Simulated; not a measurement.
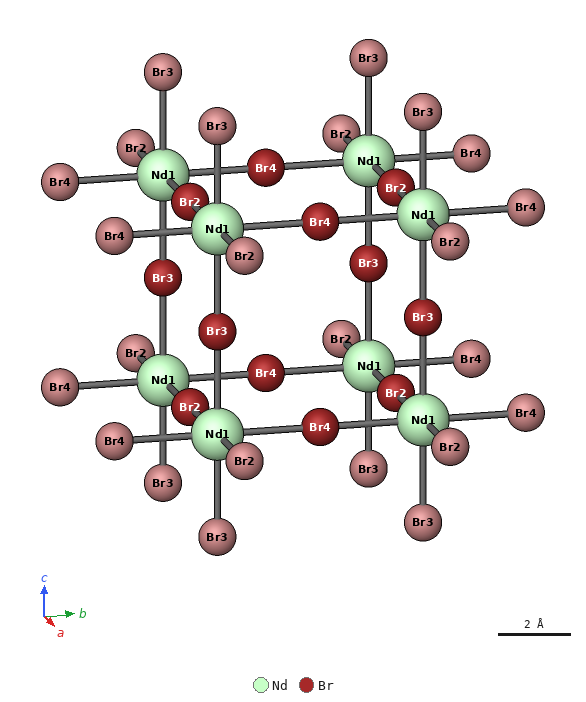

*The input geometry (ball-and-stick view of the cell of the calculation, seen slightly off an axis; neighbours outside the cell are drawn fainter; atoms are numbered from 1 in the order of the input). An atom can appear more than once, as a periodic image.*

# NdBr3: single-point calculation (part 1 of 3)

- system: NdBr3 (Pm-3m, 4 atoms in the cell)
- method: DFT PBE, spin-orbit coupling, plane waves, PAW

The structure was built on a prototype by a generator; it need not be a known phase. The run did not end well. It belongs to a series of runs on one base structure; here: random orbitals: harmonics, low filling. Figures and captions count atoms from 1; the log counts them from 0 in places.

Output
```
Warning: crystal.symmetry: narrowed to the stabiliser of the occupation matrices — unitary ops 6 → 2, anti-unitary 6 → 0; lowered by the specified shell (site 0, l: f); largest admitted image defect 4.4e-16, smallest excluded 7.5e-1 — at a splitting's scale: the group the occupation matrices' own texture admits
Warning: output.stress: scf.convergence.dr2_threshold = 1e-7 eV (the SCF's general default) is looser than the 4e-10 eV advised for a printed stress (1e-10 eV for each atom of the cell: 4). What an SCF threshold leaves in a stress goes as its square root, and in the free energy as the threshold itself, and one threshold admits the most on a small cell: of the crystals measured, under no hybrid functional and no lock of the moments, on runs that ended without the residual-converged pass, on stresses that held no estimate of that error, the worst erred by over 100 MPa in a component at 1e-7 eV an atom and by under 5 at 1e-10. Set scf.convergence.dr2_threshold to 4e-10 eV or tighter. The threshold is an SCF's pass mark: one that does not reach it within its budget of iterations ends unconverged, or closes short of it on a stop that the run arms, and scf.convergence.dr2_threshold's page says what that costs each kind of run
Nd: projections on atomic orbitals take those of the free atom [Kr 4d10] 4f4 5s2 5p6 5d0 6s2, of charge +0.00 (hamiltonian.pseudopotentials.projection_atoms); the dataset's partial waves leave at most 1.0e-3 of an orbital's norm unspanned inside its sphere
Br: projections on atomic orbitals take those of the free atom [Ar 3d10] 4s2 4p5, of charge +0.00 (hamiltonian.pseudopotentials.projection_atoms); the dataset's partial waves leave at most 2.5e-9 of an orbital's norm unspanned inside its sphere
band count auto-derived: 52, from the close of a first SCF at 44 (N_el = 35.0; filled up to band 35; 44 by the electrons, moments and atoms)
Engine: dft, aarch64-unknown-linux-gnu
Pseudopotentials: kind: paw_fr
Pseudopotential: Nd, paw_fr, valence charge 14, recommended cutoff 420 eV (normal), Nd.paw#standard-fr
Pseudopotential: Br, paw_fr, valence charge 7, recommended cutoff 420 eV (normal), Br.paw#standard-fr
Functional definition: PBE
  parameter kappa = 0.804
  parameter beta = 0.06672455060314922
  exchange = pbe_x(kappa = kappa, mu = beta*pi^2/3)
  correlation = pbe_c(beta = beta)
Crystal: 4 atoms, lattice volume = 207.999 Å³
Basis set: ecut = 420 eV, 4067 PW (Γ), exchange–correlation on 80×80×80 points (8 copies of the dense FFT grid, shifted against one another)
Bands: 44, of which v1, the nominal top of the filled ones, is band 35 counted from 1 (34 counted from 0)
Symmetry: 2 space group operations
k-points: 14 of 27
Projection manifold: j_resolved (fully-relativistic pseudo-atomic orbitals)
Non-local potential: Nd, projectors of the file, l = 0: 3, l = 1: 4, l = 2: 4, l = 3: 6
Non-local potential: Br, projectors of the file, l = 0: 2, l = 1: 4, l = 2: 4
PAW form: soft (Blöchl's): semilocal exchange-correlation on the pseudo side does not see the compensation charge
PAW one-centre angular grid: Nd, 590 points (default); XC on 64 Gauss nodes
PAW one-centre angular grid: Br, 110 points (default); XC on 64 Gauss nodes
Initial density: superposition of atomic densities (chi_scale 0.1, normalization cell, long waves kept (reshape's long-wave potential 0.01 eV rms))
Starting moments: Σ|m| = 1 μB on 1 of 4 sites
Initial wavefunctions: pseudopotential atomic-orbital guess
Functional: x = pbe(κ = 0.804, μ = 0.2195149727645171), c = pbe(β = 0.06672455060314922)
```

Cost: the run behind this (4 atoms in its input) was stopped at its time limit after 5.4 min of wall time on 4 threads of Arm Neoverse N1, with a peak memory of 1.3 GiB. Launch command: `dft run input.yaml --threads 4 --pin off --max-ram 6144MiB --backend cpu --events-out ev --progress --plain --runs-dir out`. The host was shared with other jobs. The program was a development build.
